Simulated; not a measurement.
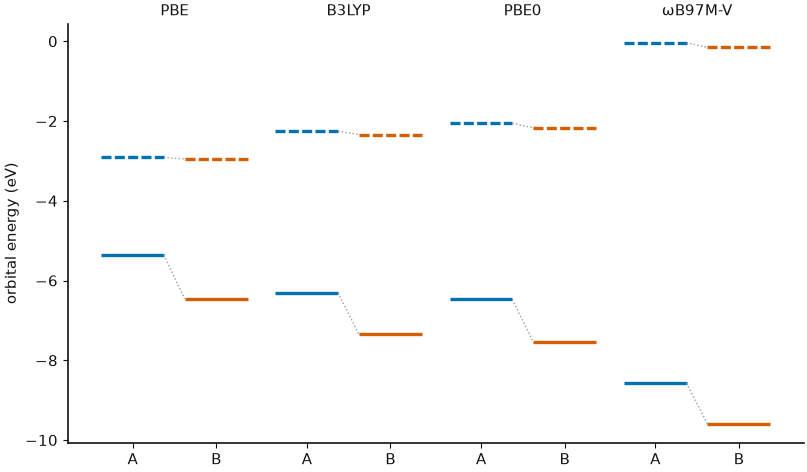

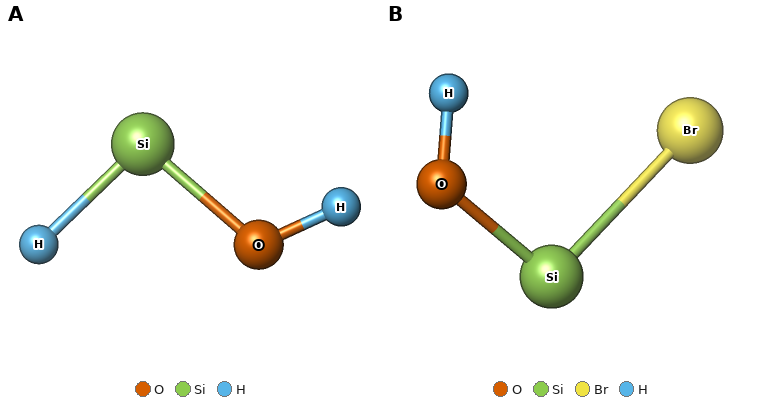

One change: A, SiH₂O (SMILES O[SiH]), becomes B, SiHOBr (SMILES O[Si]Br). H on Si is replaced by Br. HOMO (solid) and LUMO (dashed) computed in def2-TZVPP at PBE0-D4/def2-TZVP geometries, both minima by their frequencies, gas phase.

### What does the change do to HOMO and LUMO?

PBE: the HOMO falls by 1.10 eV, the LUMO falls by 0.04 eV, and the separation goes from 2.45 to 3.51 eV. B3LYP: the HOMO falls by 1.04 eV, the LUMO falls by 0.09 eV, and the separation goes from 4.05 to 5.01 eV. PBE0: the HOMO falls by 1.07 eV, the LUMO falls by 0.11 eV, and the separation goes from 4.42 to 5.37 eV. ωB97M-V: the HOMO falls by 1.02 eV, the LUMO falls by 0.12 eV, and the separation goes from 8.54 to 9.44 eV.

### Do the functionals agree on the effect?

They agree on the direction for both levels; the HOMO shift lies between −1.10 and −1.02 eV and the LUMO shift between −0.12 and −0.04 eV, while the separations themselves differ by up to 6.1 eV between functionals.
